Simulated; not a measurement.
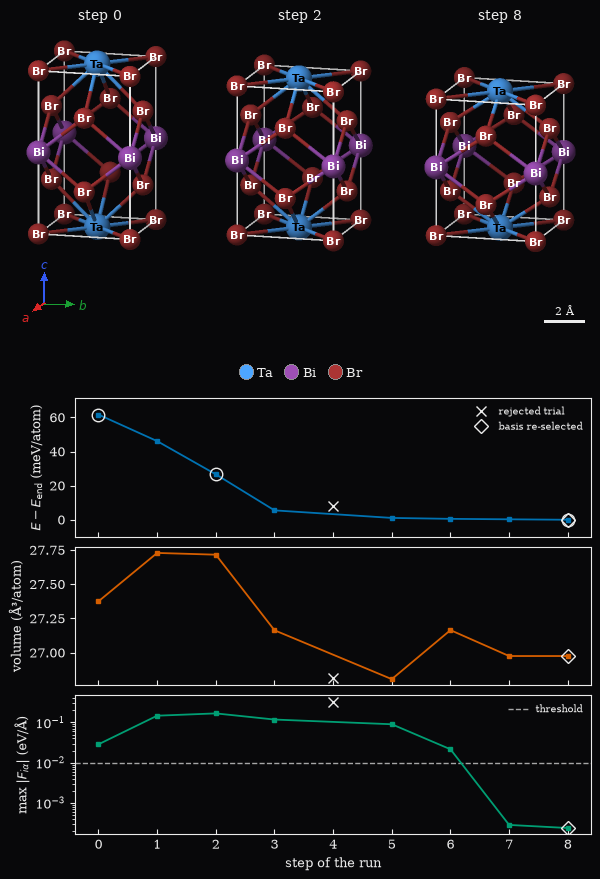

Frames of a relaxation of a crystal of TaBiBr5 (built on the ZnPd5Se type), marked on the history of the run. Style: ball-and-stick. Shown: the cell of the calculation, slightly off an axis.

Case: ZnPd5Se type (P4/mmm, No. 123).

Computed with DFT PBE, scalar-relativistic, plane waves, PAW.

The input:
```yaml
crystal:
  lattice:
    - [4.7783919569, 0.0, 0.0]
    - [0.0, 4.7783919569, 0.0]
    - [0.0, 0.0, 8.3925364832]
  atoms:
    - { symbol: Ta, position: [0.5, 0.5, 0.0], spin: 2.48 }
    - { symbol: Bi, position: [0.0, 0.0, 0.5] }
    - { symbol: Br, position: [0.5, 0.0, 0.7262] }
    - { symbol: Br, position: [0.0, 0.5, 0.7262] }
    - { symbol: Br, position: [0.5, 0.0, 0.2738] }
    - { symbol: Br, position: [0.0, 0.5, 0.2738] }
    - { symbol: Br, position: [0.0, 0.0, 0.0] }
basis:
  ecutwfc: 420
kpoints:
  mp_grid: { grid: [8, 8, 6] }
hamiltonian:
  xc: pbe
scf:
  occupations: { method: gaussian, width: 0.1 }
output:
  forces: true
  stress: true
  eigenvalues: true
  populations: true
  write_density: true
  write_potential: true
  elf: true
  volumetric_format: npy
magnetization:
  spin_polarized: true
relax:
  adjacent_minimum: "off"
  f_tol: 0.01
  max_steps: 80
  cell: { stress_tol: 0.05 }
```

Launched with:
```bash
dft run input.yaml --threads 1 --pin off --max-ram 2560MiB --backend cpu --events-out ev --progress --plain --runs-dir out
```

**What happens along the run?**

The largest moves relative to the cell, 0.17 Å, are those of Br3, Br4, Br5 and Br6. Br5 goes along −c. Ta and Bi stay in place. The volume changes by −1.5 %, with a = b 4.778 → 5.185 Å (+8.5 %), c 8.393 → 7.024 Å (−16.3 %). Some distances before and after: Ta1–Br7 3.379 → 3.666 Å, Ta1–Br3 3.315 → 3.129 Å, Bi2–Br3 3.052 → 3.133 Å. Bond angles that change, for instance: Ta1–Br5–Ta1 92.2° → 111.9°, Bi2–Br5–Bi2 103.1° → 111.7°, Ta1–Br5–Bi2 115.5° → 108.3°. The space group stays P4/mmm (No. 123). After 6 accepted moves (8 points after the start) the energy has fallen by 61.7 meV per atom. The largest force component goes from 0.029 to 0.00024 eV/Å. The pressure goes from 0.53 to 0.01 GPa. The line search rejected the trial step at point 4 of the run, counted from 0. At 1 point the geometry stayed and the basis and grid were re-selected for the new cell (energy shift of 0.3 meV per atom at most each time). Cost: 6 min on 1 thread of Intel(R) Xeon(R) 6975P-C (Granite Rapids) (shared host), peak memory 0.98 GiB. Energy changes below include the shifts from bases selected anew. From step 0 to 2: Br atoms move most (0.07 Å), volume +1.2 %, energy −35.0 meV per atom. From step 2 to 8: Br atoms move most (0.10 Å), volume −2.7 %, energy −26.6 meV per atom.
